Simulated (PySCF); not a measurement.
C$_{6}$H$_{11}$PPt (PtCpMe(PH3))

```xyz
19

Pt   -0.0823    0.1262   -0.3188
C    -0.8905    0.3326    1.9416
C     0.2585    1.1413    1.7515
C     1.3341    0.2600    1.4314
C     0.8707   -1.1024    1.6152
C    -0.4863   -1.0516    1.9264
H    -1.8887    0.6976    2.1825
H     0.3039    2.2282    1.7838
H     2.3687    0.5572    1.2591
H     1.4757   -1.9981    1.4835
H    -1.1477   -1.9056    2.0682
C     1.2928    0.0407   -1.8524
H     1.1372    0.8399   -2.5943
H     1.2583   -0.9311   -2.3720
H     2.2986    0.1671   -1.4248
P    -1.6693    0.1433   -1.8338
H    -2.6575    1.1669   -1.8158
H    -2.5575   -0.9635   -1.9506
H    -1.2813    0.2449   -3.1960
```

Geometry: PBE0-D3(BJ)/def2-SVP; core potentials replace the inner electrons of Pt.

Method: B3LYP/def2-SVPD, SCF density, gas phase, scalar-relativistic core potentials on the heavy atoms in PySCF.

Predict the electron density and electron localisation function between the atoms.

Answer. C–C (1.39 Å): ρ is about 2.1 e/Å³ halfway; the ELF peaks at about 0.95 between the atoms: a covalent bond.
C–H (1.09 Å): ρ is about 2 e/Å³ halfway; the ELF climbs to about 1 towards the hydrogen, as it does in any bond to H (an ordinary covalent bond to hydrogen).
C–C (1.44 Å): the density is about 1.9 e/Å³ at the midpoint; the ELF peaks at about 0.95 between the atoms, as expected for a covalent bond.

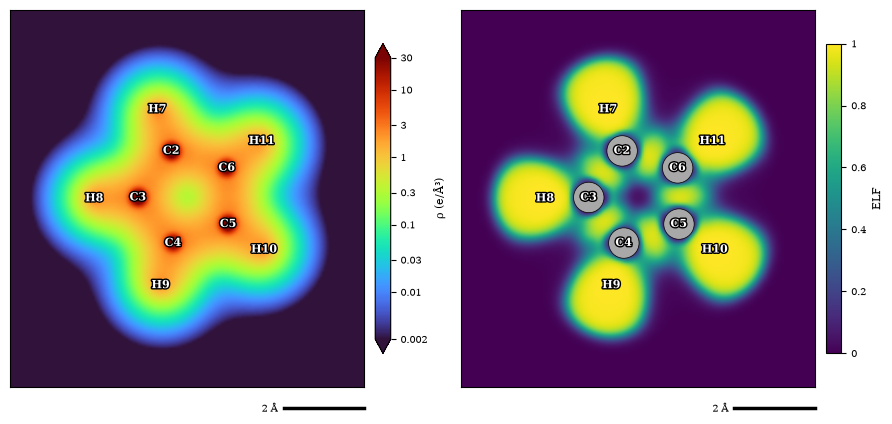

Computed electron density and electron localisation function on the plane of atoms C2, C3 and H8, in this order. Grey discs cover the atomic cores in the ELF map. 

The TDDFT B3LYP/def2-SVPD run behind this (19 atoms in its input) took 4.3 min of wall time on one thread of Intel Xeon at 2.5 GHz, with a peak memory of 1.3 GiB. The host was shared, so the time is rough.
